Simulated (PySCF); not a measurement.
**C2H8BFSi: one change and its effect**

System: C2H8BFSi.
Method of the first run: GIAO LDA/pcSseg-2 NMR shielding, non-relativistic, gas phase (PySCF 2.14.0).

The geometry comes from this level: PBE0-D3(BJ)/def2-SVP. Text and figures count atoms from 1; the logs count them from 0 in places.

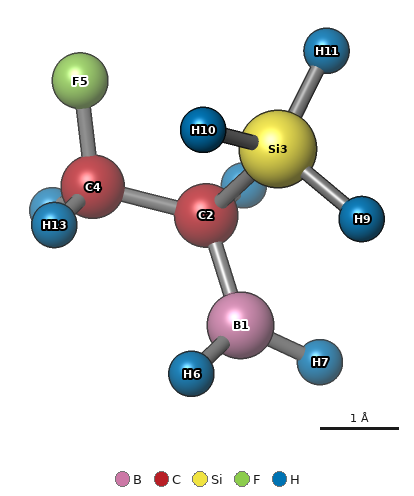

**Figure 1.** The structure as given in the input (ball-and-stick view, seen at a tilt; atoms are numbered from 1 in the order of the input). Bond lengths as drawn: B–C 1.54 Å, B–H 1.21 Å, C–C 1.51 Å, C–F 1.38 Å, C–H 1.10 Å, C–Si 1.94 Å and H–Si 1.49 to 1.50 Å.

The input, the first run:
```
{"job": {"kind": "nmr", "xc": "LDA", "basis": "pcSseg-2", "pop": false}, "charge": 0, "multiplicity": 1}
B      0.012216     1.588824     0.033161
C     -0.422603     0.168772     0.424414
Si     1.356738    -0.574978     0.252626
C     -1.359440    -0.599389    -0.475176
F     -1.224851    -1.961680    -0.287185
H      0.083218     1.901893    -1.136763
H      0.367373     2.380276     0.873845
H     -0.681210     0.049933     1.488795
H      2.375566     0.519250     0.346449
H      1.493562    -1.218630    -1.082341
H      1.601265    -1.543914     1.356035
H     -2.409588    -0.338584    -0.260099
H     -1.157470    -0.376094    -1.536461
```

The first line tells a small driver script what to run in PySCF; the rest is the geometry in Å.

Command:
```bash
OMP_NUM_THREADS=1 python <driver script> task.json out
```

Hardware: 1 CPU thread, shared host.

Output (the first run):
```
coarse grid: 10928 points
cycle   1  E = -492.3541152197  dE =  1.042e-01  |g| = 5.886e-01  |ddm| = 2.515e+00
cycle   2  E = -492.2247432513  dE =  1.294e-01  |g| = 9.919e-01  |ddm| = 1.409e+00
cycle   3  E = -492.4253666653  dE = -2.006e-01  |g| = 1.129e-01  |ddm| = 1.037e+00
cycle   4  E = -492.4272731538  dE = -1.906e-03  |g| = 4.678e-02  |ddm| = 1.257e-01
cycle   5  E = -492.4277633605  dE = -4.902e-04  |g| = 1.346e-02  |ddm| = 5.087e-02
cycle   6  E = -492.4278019982  dE = -3.864e-05  |g| = 5.277e-03  |ddm| = 1.392e-02
cycle   7  E = -492.4278091664  dE = -7.168e-06  |g| = 8.288e-04  |ddm| = 4.876e-03
final grid: 100136 points
cycle   8  E = -492.4273093220  dE = -8.589e-05  |g| = 5.344e-03  |ddm| = 5.224e-02
cycle   9  E = -492.4272942454  dE =  1.508e-05  |g| = 1.052e-02  |ddm| = 9.102e-03
cycle  10  E = -492.4273143910  dE = -2.015e-05  |g| = 9.082e-04  |ddm| = 6.816e-03
cycle  11  E = -492.4273144972  dE = -1.062e-07  |g| = 3.368e-04  |ddm| = 9.506e-04
cycle  12  E = -492.4273145263  dE = -2.910e-08  |g| = 4.129e-05  |ddm| = 3.300e-04
cycle  13  E = -492.4273145265  dE = -2.400e-10  |g| = 2.354e-05  |ddm| = 5.124e-05
converged SCF energy = -492.4273145265

GIAO shielding tensors (ppm)
atom      isotropic    diamagn.    paramagn.     s11        s22        s33       span
  0 B       22.858     193.766    -170.908    -44.296    -16.221    129.092    173.388
  1 C      126.485     251.193    -124.708     76.404    139.683    163.367     86.962
  2 Si     426.187     879.700    -453.513    350.392    423.114    505.054    154.662
  3 C       84.041     236.804    -152.763     41.920     69.551    140.652     98.733
  4 F      378.589     468.755     -90.166    332.558    349.499    453.709    121.151
  5 H       24.176      29.580      -5.404     18.169     26.295     28.063      9.893
  6 H       24.059      29.484      -5.424     18.888     25.678     27.613      8.725
  7 H       26.833      30.755      -3.921     23.846     26.046     30.607      6.761
  8 H       27.096      27.914      -0.818     23.879     25.525     31.883      8.004
  9 H       27.151      28.162      -1.010     23.749     25.265     32.439      8.690
 10 H       26.758      27.813      -1.055     23.525     24.614     32.135      8.610
 11 H       25.508      27.982      -2.474     21.261     26.129     29.133      7.872
 12 H       25.761      28.716      -2.955     21.848     25.435     29.999      8.151
```

The input of the second run differs as follows (lines with − go, lines with + come):
```diff
-"xc": "LDA"
+"xc": "HF"
```

What does this change do to the results?

The total energies belong to different methods, so their difference says nothing on which is more stable or more accurate. The HOMO goes from −7.62 to −11.68 eV. The LUMO goes from −2.62 to 1.84 eV. The dipole moment goes from 0.59 to 1.21 D. Of all shieldings, the largest change is that of F5, by +45.1 ppm. The method changes from LDA to HF. Exact exchange removes part of the self-interaction error of semilocal functionals, which pushes filled and empty levels apart. The SCF takes 11 iterations against 13.

Output (the second run):
```
final grid: 100136 points
cycle   1  E = -493.4097365731  dE =  4.317e-01  |g| = 5.853e-01  |ddm| = 2.295e+00
cycle   2  E = -493.4894862094  dE = -7.975e-02  |g| = 3.253e-01  |ddm| = 5.222e-01
cycle   3  E = -493.5068693353  dE = -1.738e-02  |g| = 6.918e-02  |ddm| = 1.850e-01
cycle   4  E = -493.5086045318  dE = -1.735e-03  |g| = 1.589e-02  |ddm| = 8.896e-02
cycle   5  E = -493.5087030108  dE = -9.848e-05  |g| = 4.111e-03  |ddm| = 2.015e-02
cycle   6  E = -493.5087141973  dE = -1.119e-05  |g| = 1.401e-03  |ddm| = 6.775e-03
cycle   7  E = -493.5087156940  dE = -1.497e-06  |g| = 4.386e-04  |ddm| = 2.525e-03
cycle   8  E = -493.5087158533  dE = -1.594e-07  |g| = 1.146e-04  |ddm| = 8.439e-04
cycle   9  E = -493.5087158668  dE = -1.343e-08  |g| = 3.627e-05  |ddm| = 2.511e-04
cycle  10  E = -493.5087158681  dE = -1.309e-09  |g| = 1.287e-05  |ddm| = 8.927e-05
cycle  11  E = -493.5087158682  dE = -1.638e-10  |g| = 4.493e-06  |ddm| = 3.023e-05
converged SCF energy = -493.5087158682

GIAO shielding tensors (ppm)
atom      isotropic    diamagn.    paramagn.     s11        s22        s33       span
  0 B       50.333     192.611    -142.278    -12.480     27.517    135.962    148.441
  1 C      157.203     250.436     -93.233    117.936    173.145    180.529     62.593
  2 Si     464.194     875.388    -411.194    418.492    471.354    502.737     84.245
  3 C      111.582     232.400    -120.818     75.434     98.424    160.886     85.452
  4 F      423.650     468.526     -44.877    393.152    401.125    476.672     83.521
  5 H       25.732      30.502      -4.769     20.632     27.285     29.280      8.649
  6 H       25.619      29.962      -4.343     21.321     26.946     28.589      7.269
  7 H       28.983      31.403      -2.420     25.426     28.071     33.451      8.024
  8 H       28.484      29.456      -0.971     25.081     26.919     33.454      8.373
  9 H       28.213      29.557      -1.344     24.809     26.662     33.168      8.359
 10 H       28.013      28.963      -0.950     24.843     25.825     33.371      8.528
 11 H       27.100      27.871      -0.771     22.724     27.105     31.471      8.747
 12 H       27.141      29.423      -2.282     23.299     26.653     31.471      8.172
```

The two runs side by side:

```csv
quantity,the first run,the second run
outcome,converged,converged
total energy (hartree),−492.427315,−493.508716
HOMO (eV),−7.62,−11.68
LUMO (eV),−2.62,1.84
dipole moment (D),0.59,1.21
shielding of B1 (ppm),22.9,50.3
shielding of C2 (ppm),126.5,157.2
shielding of Si3 (ppm),426.2,464.2
shielding of C4 (ppm),84.0,111.6
shielding of F5 (ppm),378.6,423.6
shielding of H8 (ppm),26.8,29.0
shielding of H12 (ppm),25.5,27.1
SCF iterations,13,11
basis functions,299,299
wall time (shared host),44 s,24 s
```

Hardware used for the timed runs behind this: one thread of Arm Neoverse V1. The machines were shared with other jobs.
